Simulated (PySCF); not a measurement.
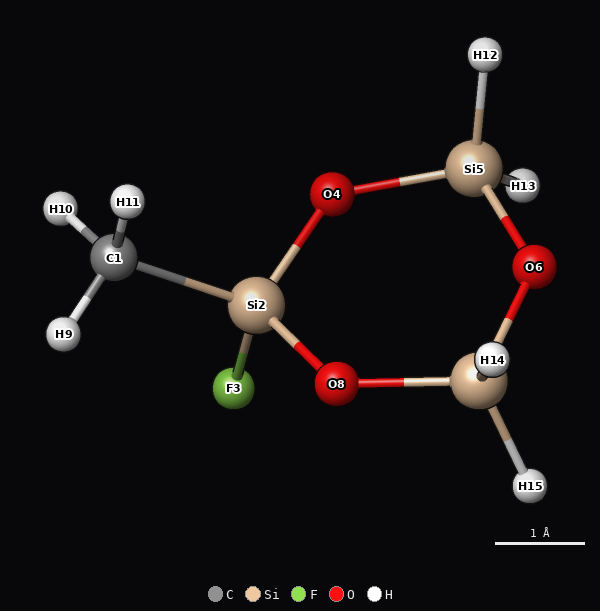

The input geometry (ball-and-stick view, seen at a tilt; atoms are numbered from 1 in the order of the input).

## CH7FO3Si3: excited-state calculation

The run: excited-state calculation of CH7FO3Si3, SMILES C[Si]1(F)O[SiH2]O[SiH2]O1. Method and program: TDDFT PBE0/def2-SVPD, vertical, gas phase, core orbitals frozen in the response (PySCF 2.14.0).

The geometry comes from this level: GFN2-xTB.

### Log
```
coarse grid: 14648 points
cycle   1  E = -1234.9403304930  dE =  1.247e+00  |g| = 1.212e+00  |ddm| = 9.553e+00
cycle   2  E = -1234.6298674874  dE =  3.105e-01  |g| = 1.763e+00  |ddm| = 5.762e+00
cycle   3  E = -1235.2050153707  dE = -5.751e-01  |g| = 1.085e-01  |ddm| = 2.873e+00
cycle   4  E = -1235.2071372536  dE = -2.122e-03  |g| = 5.280e-02  |ddm| = 3.615e-01
cycle   5  E = -1235.2076937197  dE = -5.565e-04  |g| = 1.231e-02  |ddm| = 1.088e-01
cycle   6  E = -1235.2077207737  dE = -2.705e-05  |g| = 3.241e-03  |ddm| = 3.683e-02
cycle   7  E = -1235.2077229599  dE = -2.186e-06  |g| = 7.220e-04  |ddm| = 1.089e-02
final grid: 129824 points
cycle   8  E = -1235.3788195824  dE = -1.707e-05  |g| = 1.076e-02  |ddm| = 1.173e-01
cycle   9  E = -1235.3787946972  dE =  2.489e-05  |g| = 1.574e-02  |ddm| = 4.072e-02
cycle  10  E = -1235.3788421245  dE = -4.743e-05  |g| = 7.235e-04  |ddm| = 2.324e-02
cycle  11  E = -1235.3788422421  dE = -1.177e-07  |g| = 1.361e-04  |ddm| = 1.151e-03
cycle  12  E = -1235.3788422449  dE = -2.815e-09  |g| = 7.910e-05  |ddm| = 3.189e-04
cycle  13  E = -1235.3788422460  dE = -1.079e-09  |g| = 1.266e-05  |ddm| = 1.499e-04
cycle  14  E = -1235.3788422461  dE = -3.774e-11  |g| = 4.932e-06  |ddm| = 4.948e-05
```

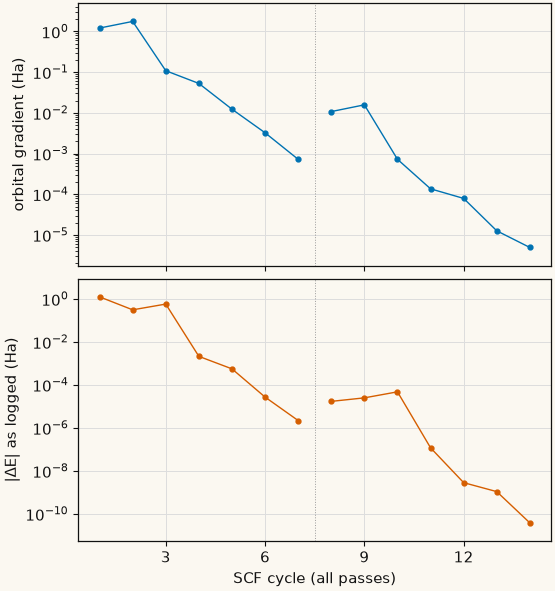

Convergence of the self-consistent field: orbital gradient and size of the energy change against the SCF cycle. The dotted line marks the change from a coarse to the final integration grid. The first 7 cycles use a coarse grid, the final grid takes over at cycle 8, and the field converges after 14 cycles in all.

```
converged SCF energy = -1235.3788422461

Static polarisability (au): isotropic 83.110, principal 76.617 83.050 89.662

Singlet excitations
state   eV       nm        f      main configurations
  1   7.4713    165.9   0.02290   H->L 0.83, H->L+1 0.14
  2   7.7235    160.5   0.00454   H->L+1 0.79, H->L 0.12
  3   7.9884    155.2   0.00042   H-1->L 0.58, H->L+2 0.36
  4   8.1498    152.1   0.00020   H-1->L+1 0.42, H-1->L 0.26, H->L+2 0.24
  5   8.4457    146.8   0.00002   H-1->L+1 0.42, H->L+2 0.37, H-1->L 0.12
  6   8.6081    144.0   0.06944   H-2->L 0.92

Triplet excitations (Tamm-Dancoff, eV): 7.1236 7.3523
```

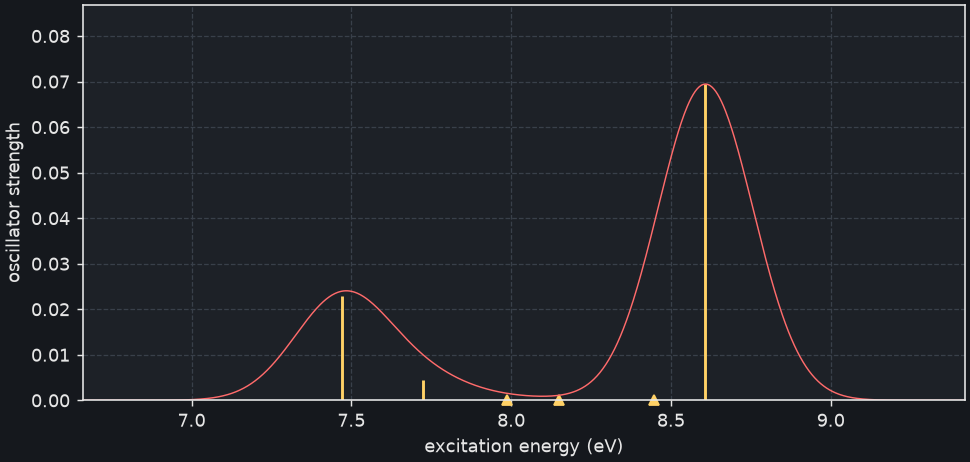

Computed excitations as sticks (degenerate states added up, dark ones marked on the axis), with a Gaussian envelope of 0.35 eV full width at half maximum, scaled to the tallest. Of the 6 states the lowest lies at 7.47 eV (f = 0.023); the strongest line is at 8.61 eV, or 144 nm (f = 0.069).

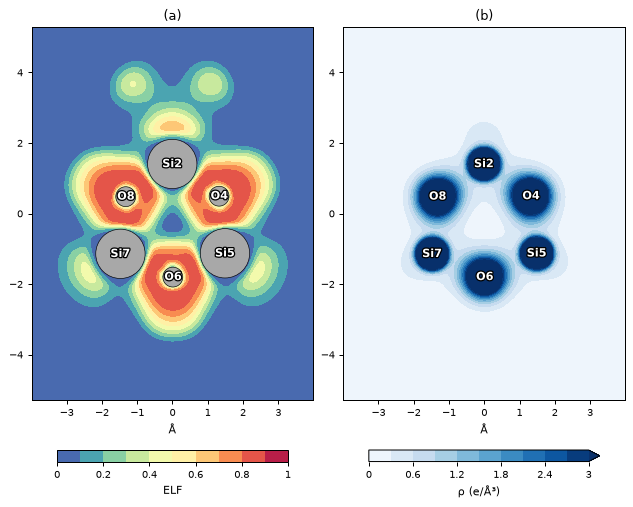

(a) electron localisation function; (b) electron density on the plane of atoms Si5, O6 and Si7. Grey discs, where drawn, cover atomic cores.

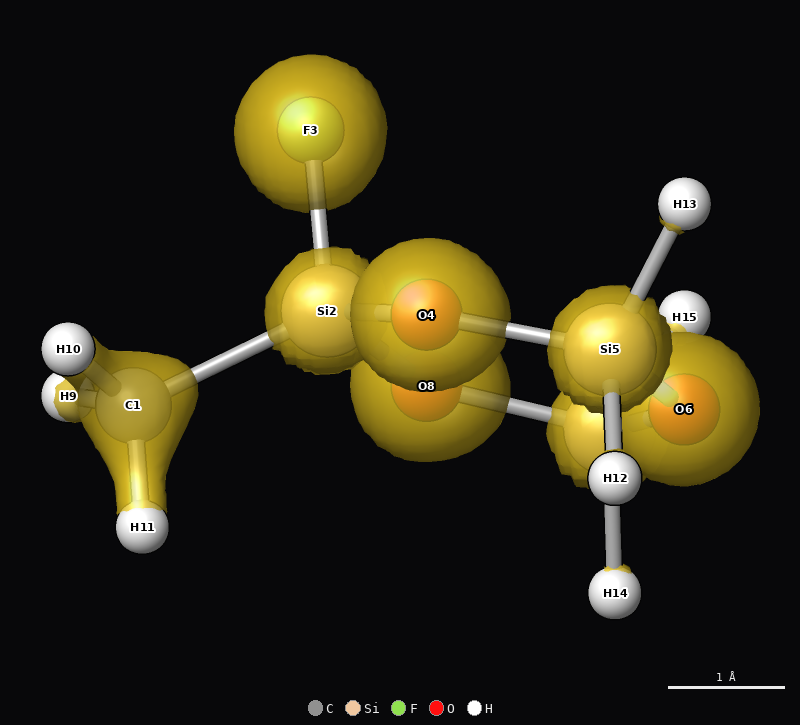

Isosurface of the total electron density at 1.5 e/Å³ (yellow), seen from the side. At this value the surface falls into twelve separate pieces. It is pinched off along the Si–F (1.61 Å), Si–O (1.62 Å) and C–Si (1.88 Å) contacts. On the grid the lowest density along these lines, outside the cores, is 0.88 e/Å³ (Si–F, 1.61 Å), 1 e/Å³ (Si–O, 1.62 Å), 0.84 e/Å³ (C–Si, 1.88 Å) and 1.8 e/Å³ (C–H, 1.08 Å).

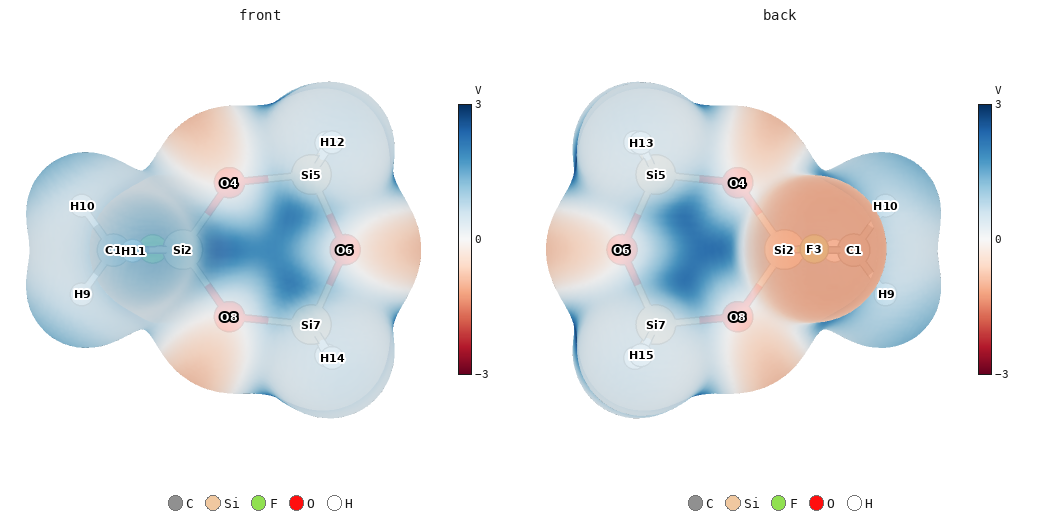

The electrostatic potential painted on the density surface at 0.004 e/bohr³, seen at a tilt and from behind; red is negative and blue positive. A positive charge is drawn to the negative regions and a negative charge to the positive ones. Its dipole moment is 1.69 D.

This output came from the following input.

### Input
```
{"job": {"kind": "uv", "xc": "PBE0", "basis": "def2-SVPD", "nstates": 6, "ntriplets": 2}, "charge": 0, "multiplicity": 1}
C      2.554051     0.020881     0.021966
Si     0.801249    -0.565446    -0.300137
F      0.782222    -1.985472    -1.059312
O     -0.022985    -0.804139     1.069415
Si    -1.564822    -0.429336     1.442405
O     -2.179892     0.484939     0.247013
Si    -1.551941     0.968854    -1.172317
O     -0.011271     0.444738    -1.265204
H      3.091861     0.121170    -0.914391
H      3.083590    -0.701327     0.633596
H      2.586246     0.978089     0.530860
H     -1.479820     0.410656     2.625486
H     -2.325376    -1.666663     1.475856
H     -1.461179     2.418789    -1.131244
H     -2.306345     0.312258    -2.225904
```

The first line tells a small driver script what to run in PySCF; the rest is the geometry in Å.

Run as:
```bash
OMP_NUM_THREADS=1 python <driver script> task.json out
```

### Key numbers

```json
{"quantity": "outcome", "value": "converged"}
{"quantity": "total energy", "value": "−1235.378842 hartree"}
{"quantity": "HOMO", "value": "−8.69 eV"}
{"quantity": "LUMO", "value": "0.06 eV"}
{"quantity": "dipole moment", "value": "1.69 D"}
{"quantity": "mean polarisability", "value": "83.11 a.u."}
{"quantity": "lowest singlet excitation", "value": "7.47 eV"}
{"quantity": "hardware", "value": "1 CPU thread, shared host"}
{"quantity": "wall time", "value": "55 s"}
{"quantity": "peak memory", "value": "1 GiB"}
```

Hardware: one thread of Arm Neoverse V1. The machine was shared with other jobs.
